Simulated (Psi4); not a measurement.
**CH₃AlF₂ (charge −1): single-point calculation**

CH₃AlF₂, charge −1, multiplicity 2, computed with wB97X-D/def2-SVPD, UKS (Psi4 1.11).

The geometry was optimised with wB97X-D/def2-SVPD.

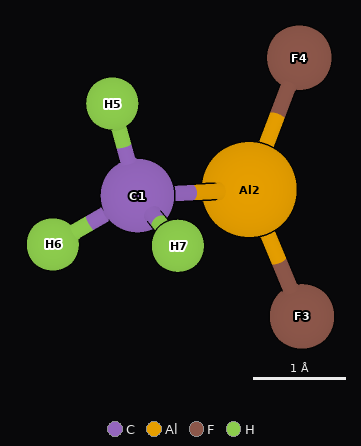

Figure 1. The structure (ball-and-stick view, seen at a tilt; atoms are numbered from 1 in the order of the input). Sticks mark near contacts. Bond lengths as drawn: Al–C 1.93 Å, Al–F 1.67 Å and C–H 1.10 Å.

## Input file (input.in)
```
memory 1.6 GB

molecule {
  -1 2
  C
  Al 1 r2
  F 2 r3 1 a3
  F 2 r4 3 a4 1 d4
  H 1 r5 2 a5 4 d5
  H 1 r6 5 a6 2 d6
  H 1 r7 5 a7 6 d7

  r2 = 1.926839
  r3 = 1.67097
  a3 = 122.02098
  r4 = 1.670647
  a4 = 115.49467
  d4 = -179.69178
  r5 = 1.099052
  a5 = 111.88735
  d5 = 0.00582
  r6 = 1.101047
  a6 = 108.12774
  d6 = -122.52027
  r7 = 1.101054
  a7 = 108.11995
  d7 = -114.98899
  symmetry c1
}

set basis def2-SVPD
set reference uks

e, wfn = energy("wb97x-d", return_wfn=True)
```

Run on 1 thread of Intel Xeon @ 2.50GHz (Skylake/Cascade Lake), 176 GiB of memory available, shared host.

Launched with:
```bash
psi4 -i input.in -o input.out -n 1
```

## Output
```
Psi4 1.11 release

   => Loading Basis Set <=

    Name: DEF2-SVPD
    Role: ORBITAL
    Keyword: BASIS

   => WB97X-D: Empirical Dispersion <=

    Chai and Head-Gordon Dispersion Correction

        s6 =       1.000000

         ---------------------------------------------------------
                                   SCF
                              UKS Reference
                        1 Threads,   1525 MiB Core
         ---------------------------------------------------------

  ==> Geometry <==

    Molecular point group: c1
    Full point group: C1

    Geometry (in Angstrom), charge = -1, multiplicity = 2:

       Center              X                  Y                   Z               Mass
    ------------   -----------------  -----------------  -----------------  -----------------
         C           -0.001919592518     0.002221622136    -1.973381000167    12.000000000000
         AL          -0.001919592518     0.002221622136    -0.046542000167    26.981538530000
         F           -0.001919592518    -1.414516974121     0.839456019456    18.998403162730
         F            0.006192414181     1.411464573643     0.850692583198    18.998403162730
         H            0.004054339501     1.022034897400    -2.383088816099     1.007825032230
         H            0.877297895118    -0.530525998373    -2.367666529303     1.007825032230
         H           -0.887651064987    -0.519898265302    -2.367323245597     1.007825032230

  Running in c1 symmetry.

  Rotational constants: A =      0.21329  B =      0.18220  C =      0.10009 [cm^-1]
  Rotational constants: A =   6394.18732  B =   5462.26238  C =   3000.71795 [MHz]
  Nuclear repulsion =  154.373237898475509

  Charge       = -1
  Multiplicity = 2
  Electrons    = 41
  Nalpha       = 21
  Nbeta        = 20

  ==> Algorithm <==

  SCF Algorithm Type is DF.
  DIIS enabled.
  MOM disabled.
  Fractional occupation disabled.
  Guess Type is SAD.
  Energy threshold   = 1.00e-06
  Density threshold  = 1.00e-06
  Integral threshold = 1.00e-12

  ==> Primary Basis <==

  Basis Set: DEF2-SVPD
    Blend: DEF2-SVPD
    Number of shells: 48
    Number of basis functions: 114
    Number of Cartesian functions: 122
    Spherical Harmonics?: true
    Max angular momentum: 2

  ==> DFT Potential <==

   => LibXC <=

    Version 7.1.2

   => Composite Functional: WB97X-D <=

    wB97X-D Hyb-GGA Exchange-Correlation Functional

    Deriv               =              1
    GGA                 =           TRUE
    Meta                =          FALSE

    Exchange Hybrid     =           TRUE
    MP2 Hybrid          =          FALSE

   => Exchange-Correlation Functionals <=

    1.0000   wB97X-D range-separated functional

   => Exact (HF) Exchange <=

    0.7780            HF,LR [omega = 0.2000]
    0.2220               HF

   => LibXC Density Thresholds  <==

    XC_HYB_GGA_XC_WB97X_D:  1.00E-14

   => Molecular Quadrature <=

    Radial Scheme          =       TREUTLER
    Pruning Scheme         =           NONE
    Nuclear Scheme         =       TREUTLER

    Blocking Scheme        =         OCTREE
    BS radius alpha        =              1
    Pruning alpha          =              1
    Radial Points          =             75
    Spherical Points       =            302
    Total Points           =         152990
    Total Blocks           =           1213
    Max Points             =            256
    Max Functions          =            112
    Weights Tolerance      =       1.00E-15

   => Loading Basis Set <=

    Name: (DEF2-SVPD AUX)
    Role: JKFIT
    Keyword: DF_BASIS_SCF

  ==> Integral Setup <==

  DFHelper Memory: AOs need 0.122 GiB; user supplied 0.693 GiB.
  SCF_SUBTYPE=INCORE selected. In-core MEM_DF algorithm will be used.
  Using in-core AOs.

  ==> MemDFJK: Density-Fitted J/K Matrices <==

    J tasked:                   Yes
    K tasked:                   Yes
    wK tasked:                  Yes
    Omega:                2.000E-01
    Memory [MiB]:               709
    Algorithm:                 Core
    Schwarz Cutoff:           1E-12
    Mask sparsity (%):       0.9388
    Fitting Condition:        1E-10

   => Auxiliary Basis Set <=

  Basis Set: (DEF2-SVPD AUX)
    Blend: DEF2-UNIVERSAL-JKFIT
    Number of shells: 131
    Number of basis functions: 411
    Number of Cartesian functions: 490
    Spherical Harmonics?: true
    Max angular momentum: 4

  Cached 100.0% of DFT collocation blocks in 0.424 [GiB].

  Minimum eigenvalue in the overlap matrix is 5.8790743939E-04.
  Reciprocal condition number of the overlap matrix is 7.2603849867E-05.
    Using symmetric orthogonalization.

  ==> Pre-Iterations <==

  SCF Guess: Superposition of Atomic Densities via on-the-fly atomic UHF (no occupation information).

   -------------------------
    Irrep   Nso     Nmo
   -------------------------
     A        114     114
   -------------------------
    Total     114     114
   -------------------------

  ==> Iterations <==

                           Total Energy        Delta E     RMS |[F,P]|

   @DF-UKS iter SAD:  -480.77764725144090   -4.80778e+02   0.00000e+00
   @DF-UKS iter   1:  -481.48401890624496   -7.06372e-01   7.78428e-03 DIIS/ADIIS
   @DF-UKS iter   2:  -481.46428760580068    1.97313e-02   9.05216e-03 DIIS/ADIIS
   @DF-UKS iter   3:  -481.84230317412261   -3.78016e-01   9.66858e-04 DIIS/ADIIS
   @DF-UKS iter   4:  -481.84842075027802   -6.11758e-03   3.10716e-04 DIIS/ADIIS
   @DF-UKS iter   5:  -481.85001396008380   -1.59321e-03   9.85910e-05 DIIS
   @DF-UKS iter   6:  -481.85064898897775   -6.35029e-04   5.45757e-05 DIIS
   @DF-UKS iter   7:  -481.85091972594705   -2.70737e-04   2.30834e-05 DIIS
   @DF-UKS iter   8:  -481.85098833682423   -6.86109e-05   7.62093e-06 DIIS
   @DF-UKS iter   9:  -481.85099192460251   -3.58778e-06   5.01077e-06 DIIS
   @DF-UKS iter  10:  -481.85099263045970   -7.05857e-07   1.96984e-06 DIIS
   @DF-UKS iter  11:  -481.85099294105657   -3.10597e-07   6.96705e-07 DIIS
  Energy and wave function converged.

  ==> Post-Iterations <==

   Electrons on quadrature grid:
      Nalpha   =   21.0000076667 ; deviation = 7.667e-06
      Nbeta    =   20.0000350679 ; deviation = 3.507e-05
      Ntotal   =   41.0000427346 ; deviation = 4.273e-05

   @Spin Contamination Metric:   6.454693102E-04
   @S^2 Expected:                7.500000000E-01
   @S^2 Observed:                7.506454693E-01
   @S   Expected:                5.000000000E-01
   @S   Observed:                5.000000000E-01

    Orbital Energies [Eh]
    ---------------------

    Alpha Occupied:

       1A    -56.044466     2A    -24.621377     3A    -24.621020
       4A    -10.131104     5A     -4.108438     6A     -2.653755
       7A     -2.650550     8A     -2.647359     9A     -1.065023
      10A     -1.056990    11A     -0.630943    12A     -0.403167
      13A     -0.369763    14A     -0.346680    15A     -0.345226
      16A     -0.341247    17A     -0.332256    18A     -0.326802
      19A     -0.316909    20A     -0.252193    21A      0.024313

    Alpha Virtual:

      22A      0.200891    23A      0.222839    24A      0.240103
      25A      0.252415    26A      0.267509    27A      0.271231
      28A      0.278540    29A      0.282314    30A      0.284441
      31A      0.331691    32A      0.333685    33A      0.366277
      34A      0.382403    35A      0.402823    36A      0.433746
      37A      0.439157    38A      0.448786    39A      0.455839
      40A      0.490587    41A      0.505437    42A      0.505703
      43A      0.519719    44A      0.527897    45A      0.538965
      46A      0.541698    47A      0.546954    48A      0.555375
      49A      0.565961    50A      0.568958    51A      0.590508
      52A      0.601239    53A      0.608020    54A      0.631227
      55A      0.665901    56A      0.670469    57A      0.696523
      58A      0.719186    59A      0.755524    60A      0.797645
      61A      0.836588    62A      0.863280    63A      0.866901
      64A      0.901883    65A      0.927552    66A      0.953577
      67A      0.974893    68A      0.998479    69A      1.041704
      70A      1.043431    71A      1.084937    72A      1.113592
      73A      1.138801    74A      1.142263    75A      1.154845
      76A      1.165317    77A      1.191917    78A      1.206391
      79A      1.279728    80A      1.296487    81A      1.340259
      82A      1.349603    83A      1.682445    84A      1.709375
      85A      1.743637    86A      1.772640    87A      1.836783
      88A      1.900515    89A      1.926631    90A      2.105385
      91A      2.107537    92A      2.118100    93A      2.127025
      94A      2.216611    95A      2.237766    96A      2.270166
      97A      2.422206    98A      2.485881    99A      2.594091
     100A      2.730995   101A      2.755232   102A      2.992795
     103A      3.301020   104A      3.308494   105A      3.582540
     106A      3.588895   107A      3.600104   108A      3.609298
     109A      3.613264   110A      3.625997   111A      3.644530
     112A      3.695726   113A      3.718921   114A      3.867147

    Beta Occupied:

       1A    -56.044104     2A    -24.620584     3A    -24.620203
       4A    -10.128598     5A     -4.107973     6A     -2.653318
       7A     -2.650224     8A     -2.647008     9A     -1.063298
      10A     -1.055288    11A     -0.627586    12A     -0.401249
      13A     -0.368156    14A     -0.344908    15A     -0.344564
      16A     -0.339547    17A     -0.331499    18A     -0.326895
      19A     -0.316055    20A     -0.246160

    Beta Virtual:

      21A      0.184465    22A      0.213954    23A      0.242507
      24A      0.263526    25A      0.274580    26A      0.292121
      27A      0.296638    28A      0.304742    29A      0.310739
      30A      0.326604    31A      0.347126    32A      0.347773
      33A      0.378317    34A      0.400704    35A      0.409972
      36A      0.439077    37A      0.452144    38A      0.454201
      39A      0.465903    40A      0.504613    41A      0.512619
      42A      0.526795    43A      0.530323    44A      0.540012
      45A      0.542142    46A      0.553300    47A      0.561151
      48A      0.564038    49A      0.568728    50A      0.586002
      51A      0.602524    52A      0.612632    53A      0.624084
      54A      0.645461    55A      0.670103    56A      0.670667
      57A      0.702552    58A      0.725392    59A      0.759234
      60A      0.800388    61A      0.840835    62A      0.866648
      63A      0.869472    64A      0.903517    65A      0.929677
      66A      0.954488    67A      0.981046    68A      1.001792
      69A      1.044831    70A      1.046724    71A      1.088765
      72A      1.120099    73A      1.140816    74A      1.146435
      75A      1.160583    76A      1.172605    77A      1.199338
      78A      1.211161    79A      1.283144    80A      1.300382
      81A      1.341720    82A      1.351245    83A      1.682939
      84A      1.708940    85A      1.743293    86A      1.774266
      87A      1.837978    88A      1.899799    89A      1.927191
      90A      2.105949    91A      2.108477    92A      2.118578
      93A      2.127830    94A      2.218022    95A      2.239749
      96A      2.272253    97A      2.424688    98A      2.488165
      99A      2.595508   100A      2.733131   101A      2.757209
     102A      2.994909   103A      3.303062   104A      3.310834
     105A      3.583478   106A      3.589542   107A      3.600759
     108A      3.609875   109A      3.613604   110A      3.626466
     111A      3.645585   112A      3.696836   113A      3.720134
     114A      3.868585

    Final Occupation by Irrep:
              A
    DOCC [    20 ]
    SOCC [     1 ]
    NA   [    21 ]
    NB   [    20 ]

  @DF-UKS Final Energy:  -481.85099294105657

   => Energetics <=

    Nuclear Repulsion Energy =            154.3732378984755087
    One-Electron Energy =                -983.5019421974253646
    Two-Electron Energy =                 380.1338893216793622
    DFT Exchange-Correlation Energy =     -32.8544932633100899
    Empirical Dispersion Energy =          -0.0016847004760146
    VV10 Nonlocal Energy =                  0.0000000000000000
    Total Energy =                       -481.8509929410565746

  UHF NO Occupations:
  HONO-2 :   19  A 1.9999237
  HONO-1 :   20  A 1.9998108
  HONO-0 :   21  A 1.0000000
  LUNO+0 :   22  A 0.0001892
  LUNO+1 :   23  A 0.0000763
  LUNO+2 :   24  A 0.0000133
  LUNO+3 :   25  A 0.0000120

Computation Completed

Properties will be evaluated at   0.000000,   0.000000,   0.000000 [a0]

Properties computed using the SCF density matrix

 Multipole Moments:

 ------------------------------------------------------------------------------------
     Multipole            Electronic (a.u.)      Nuclear  (a.u.)        Total (a.u.)
 ------------------------------------------------------------------------------------

 L = 1.  Multiply by 2.5417464519 to convert [e a0] to [Debye]
 Dipole X            :          0.0596155           -0.0081555            0.0514600
 Dipole Y            :          0.0141504           -0.0257950           -0.0116446
 Dipole Z            :          7.7932262           -8.2242264           -0.4310002
 Magnitude           :                                                    0.4342176

 ------------------------------------------------------------------------------------

	total time  =         17 seconds =       0.28 minutes

    Psi4 run time: 0:00:17.03
```

## Results in brief

- outcome: converged
- total energy: −481.850993 hartree
- dispersion energy: −0.001685 hartree
- basis functions: 114
- ⟨S²⟩: 0.751
- wall time: 19 s
- peak memory: 0.77 GiB

## Remarks

Further notes kept with the run: unbound anion.
